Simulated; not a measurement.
A series of calculations on SiH3S

Part 1: Relaxation

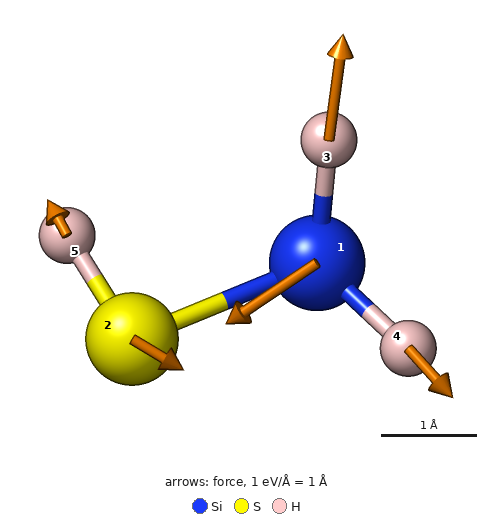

Starting geometry of SiH₃S (multiplicity 2) with the computed forces as orange arrows. Style: ball-and-stick. Shown face on.

The run was meant to prepare an end point of a later path (torsion) calculation, from a guessed geometry; whether the relaxed structure still is that end point isn't judged here.

The calculation used an electronic-structure code, UKS PBE0-D4/def2-SVP. Set-up: collinear spin; force threshold 0.015 eV/Å; at most 40 steps.

Is this structure relaxed? If not, where do the atoms go?

Answer. It isn't relaxed: the largest force vector, on Si1, is 1.22 eV/Å. The final displacements follow the starting forces only in part (cosine between the two patterns 0.43). The atom that moves furthest after the best rigid fit is H3 (0.098 Å). Largest moves by element: H 0.098 Å, Si 0.058 Å, S 0.042 Å. Some distances before and after: Si1–H3 1.442 → 1.501 Å, Si1–H4 1.459 → 1.495 Å, Si1–S2 2.175 → 2.145 Å, S2–H5 1.335 → 1.352 Å. Among the angles between lasting bonds that change: S2–Si1–H3 107.5° → 111.9°, H3–Si1–H4 108.0° → 110.3°. After 5 geometry steps the energy has fallen by 1.64 kcal/mol. The largest force component goes from 1.1 to 0.0056 eV/Å.

Part 2: Relaxation

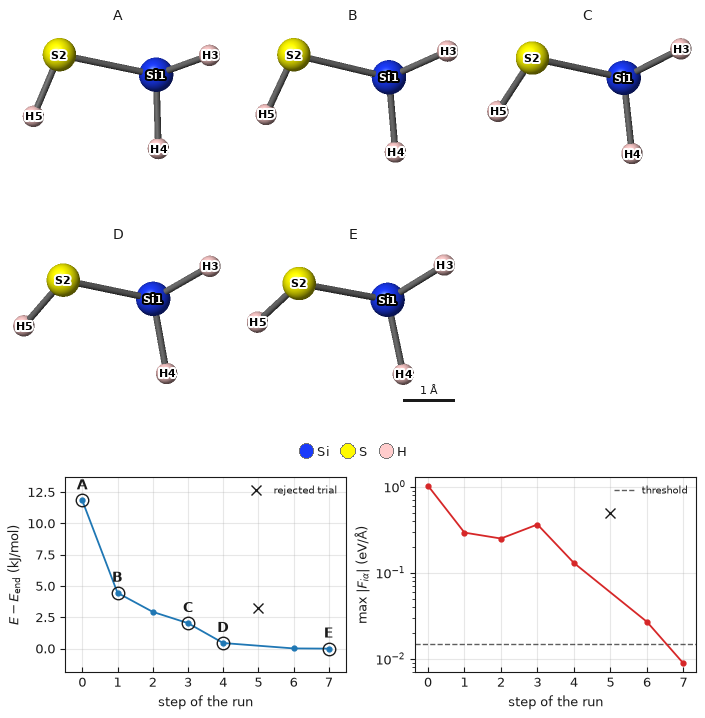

Frames of a relaxation of SiH$_{3}$S (multiplicity 2), marked on the history of the run. Style: ball-and-stick. Shown from a free direction.

The run was meant to prepare an end point of a later path (torsion) calculation, from a guessed geometry; whether the relaxed structure still is that end point isn't judged here.

Theory: UKS PBE0-D4/def2-SVP. (collinear spin; force threshold 0.015 eV/Å; at most 40 steps)

What happens along the run?

The energy falls by 11.8 kJ/mol in 6 accepted moves (7 points after the start). The largest force component goes from 1 to 0.0088 eV/Å. The line search rejected the trial step at point 5 of the run, counted from 0. The largest move after the best rigid fit is that of H5, 0.41 Å. By element the largest moves are H 0.41 Å, S 0.36 Å, Si 0.15 Å. Among the contacts that change: Si1–H3 1.442 → 1.496 Å, Si1–H4 1.459 → 1.501 Å, Si1–S2 2.175 → 2.145 Å, S2–H5 1.335 → 1.352 Å. Bond angles that change, for instance: S2–Si1–H4 104.7° → 112.0°, S2–Si1–H3 107.5° → 105.0°, H3–Si1–H4 108.0° → 110.2°. Among other motions, groups turn about Si1–S2 by about 45°. Cost: 22 s on 1 thread of Intel(R) Xeon(R) Processor @ 2.70GHz (shared host), peak memory 0.13 GiB. From step 0 to 1: H3 moves most (0.11 Å), energy −7.38 kJ/mol. From step 1 to 3: S2 moves most (0.13 Å), energy −2.42 kJ/mol. From step 3 to 4: H5 moves most (0.13 Å), energy −1.59 kJ/mol. From step 4 to 7: H5 moves most (0.09 Å), energy −0.45 kJ/mol.

Part 3: Path

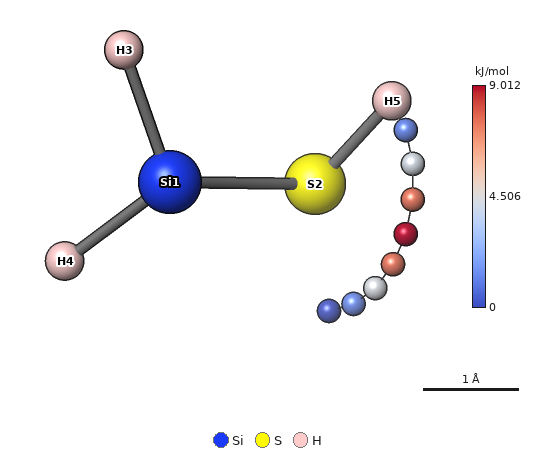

A nudged-elastic-band calculation for SiH3S (multiplicity 2). Images are numbered from 0 (start) to 8 (end). The start is drawn whole; smaller spheres mark the moving atoms (H) in the later images, joined by lines and coloured by the energy of the image relative to the start. Style: ball-and-stick. Shown from a free direction.

Computed with an electronic-structure code, UKS PBE0-D4/def2-SVP. Set-up: 7 movable images; climbing image; force threshold 0.05 eV/Å; iteration limit 60; starting path by image-dependent pair potential.

**Describe the path and its energy.**

The motion is a rotation about the Si1–S2 bond by about 130°. No bond forms or breaks between the ends. Among the angles between lasting bonds that change up to the highest image: S2–Si1–H4 104.9° → 111.7°. The barrier is about 9.0 kJ/mol in both directions, with image 4 at the top; the ends have the same energy. The band is converged.

Cost: 84 s on 1 thread of Intel(R) Xeon(R) Processor @ 2.70GHz, on a shared host, peak memory 0.13 GiB.
